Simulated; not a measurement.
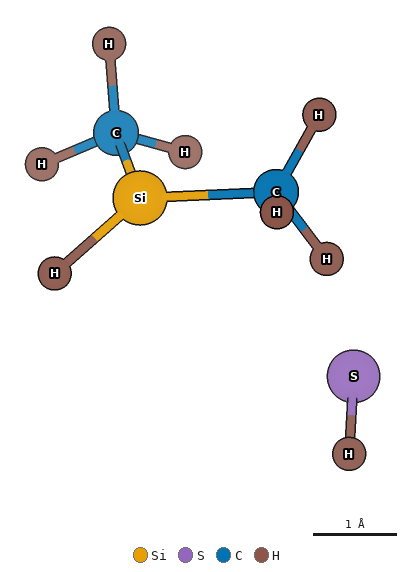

This is the input geometry for a constrained relaxation of C$_{2}$H$_{8}$SSi. Style: ball-and-stick. Shown from a free direction.

The reaction that was planned forms S2–H4 and breaks Si1–S2, C3–H4 (atoms numbered from 1 in input order).

Computed with RKS PBE0-D4/def2-SVP.

Input
```yaml
crystal:
  periodic: [false, false, false]
  atoms:
    - {symbol: Si, position_ang: [-0.009900, 0.572300, 0.811900]}
    - {symbol: S, position_ang: [1.542500, -1.574100, -1.535500]}
    - {symbol: C, position_ang: [0.227100, 1.107500, -0.929400]}
    - {symbol: H, position_ang: [0.749000, 0.203200, -1.435000]}
    - {symbol: H, position_ang: [1.019300, 0.752800, 1.826800]}
    - {symbol: C, position_ang: [-1.406500, -0.610100, 1.274500]}
    - {symbol: H, position_ang: [2.778300, -1.095400, -1.555800]}
    - {symbol: H, position_ang: [0.875300, 1.970200, -1.059600]}
    - {symbol: H, position_ang: [-0.699600, 1.271800, -1.474700]}
    - {symbol: H, position_ang: [-1.239900, -1.076100, 2.243800]}
    - {symbol: H, position_ang: [-1.459000, -1.403700, 0.531000]}
    - {symbol: H, position_ang: [-2.376500, -0.118400, 1.302100]}
basis:
  gaussian: {orbitals: def2-SVP}
hamiltonian: {xc: pbe0, dispersion: d4}
relax: {f_tol: 0.04, max_steps: 150, escape_saddle: false, constraints: [{distance: [1, 3]}, {distance: [0, 1]}, {distance: [2, 3]}]}
```

Launched with:
```bash
dft run in.yaml --threads 4 --pin off --events-out ev --progress --plain --max-ram 9574MiB
```

> Predict the outcome.

H11 moves most after the best rigid fit: 0.62 Å. By element the largest moves are H 0.62 Å, S 0.20 Å, Si 0.16 Å, C 0.10 Å. Among the contacts that change: Si1–C6 1.887 → 1.850 Å, Si1–C3 1.837 → 1.807 Å, Si1–H5 1.457 → 1.485 Å, S2–H7 1.325 → 1.353 Å. Among the angles between lasting bonds that change: Si1–C3–H4 104.1° → 98.5°, C3–Si1–C6 120.7° → 123.5°, H8–C3–H9 109.2° → 111.5°. Among other motions, groups turn about Si1–C6 by about 30°. Over 15 accepted moves (16 points after the start) the energy falls by 0.146 eV. The largest force component left free by the constraints goes from 0.76 to 0.015 eV/Å. The line search rejected the trial step at point 3 of the run, counted from 0. The forces were under the threshold at step 5 (counted from 0), but the run went on from there. The run took 67 s on 4 threads of Intel Xeon @ 2.50GHz, on a shared host.

Step by step:

| step | E − E(0), eV | largest force component, eV/Å | note |
| --- | --- | --- | --- |
| 0 | 0.0000 | 0.7601 |  |
| 1 | -0.1118 | 0.6923 |  |
| 2 | -0.1342 | 0.2677 |  |
| 3 | -0.1044 | 0.7685 | rejected |
| 4 | -0.1400 | 0.0821 |  |
| 5 | -0.1406 | 0.0243 |  |
| 6 | -0.1413 | 0.0490 |  |
| 7 | -0.1417 | 0.0650 |  |
| 8 | -0.1423 | 0.0881 |  |
| 9 | -0.1430 | 0.0791 |  |
| 10 | -0.1435 | 0.1075 |  |
| 11 | -0.1440 | 0.1002 |  |
| 12 | -0.1448 | 0.0671 |  |
| 13 | -0.1454 | 0.0242 |  |
| 14 | -0.1459 | 0.0413 |  |
| 15 | -0.1462 | 0.0479 |  |
| 16 | -0.1464 | 0.0147 |  |

Final geometry:

```xyz
12

Si   -0.0020    0.4470    0.7120
S     1.7277   -1.5781   -1.6191
C     0.2047    1.0260   -0.9869
H     0.7842    0.1144   -1.4099
H     1.0016    0.7833    1.7537
C    -1.4355   -0.5788    1.2745
H     2.8370   -0.8926   -1.2590
H     0.8219    1.9288   -1.0919
H    -0.7360    1.1132   -1.5491
H    -1.1003   -1.3760    1.9555
H    -1.9345   -1.0326    0.4055
H    -2.1687    0.0454    1.8149
```

The end point in the same view:

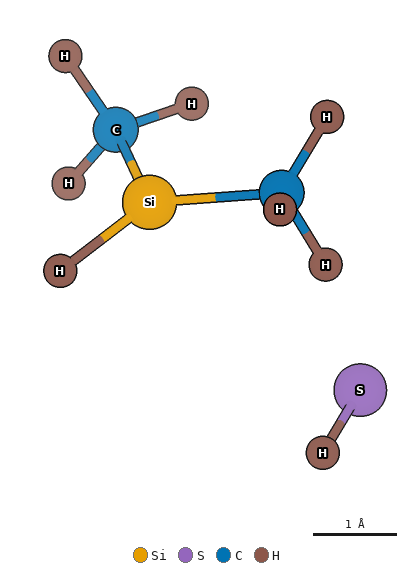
